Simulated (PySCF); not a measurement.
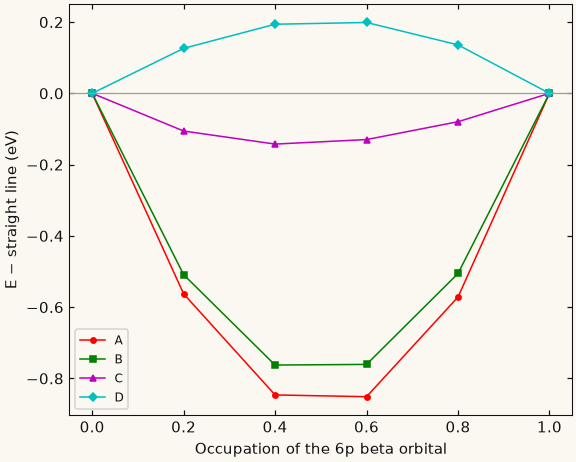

One 6p beta orbital of neutral radon ([Rn]) is emptied in steps. The plot gives the energy less the straight line between the integer ends. PySCF, def2-TZVPPD with a 60-electron core potential, unrestricted single determinants, no spin-orbit coupling. The curves are HF, HSE06, r2SCAN and wB97X in some order.

**Which curve is which method, and what does its shape mean?**

A is r2SCAN: convex (delocalisation error), largest departure −0.85 eV, removal energy 11.67 eV; B is HSE06: convex (delocalisation error), largest departure −0.76 eV, removal energy 11.67 eV; C is wB97X: convex (delocalisation error), largest departure −0.14 eV, removal energy 11.62 eV; D is HF: concave (localisation error), largest departure 0.20 eV, removal energy 10.76 eV. The measured removal energy is 10.75 eV. The exact energy is a straight line between whole electron numbers.

Time and hardware: 4 timed runs behind this took 0.58 to 14 s of wall time each, on one thread of Arm Neoverse V2. The hosts were shared with other jobs, which can slow a run.
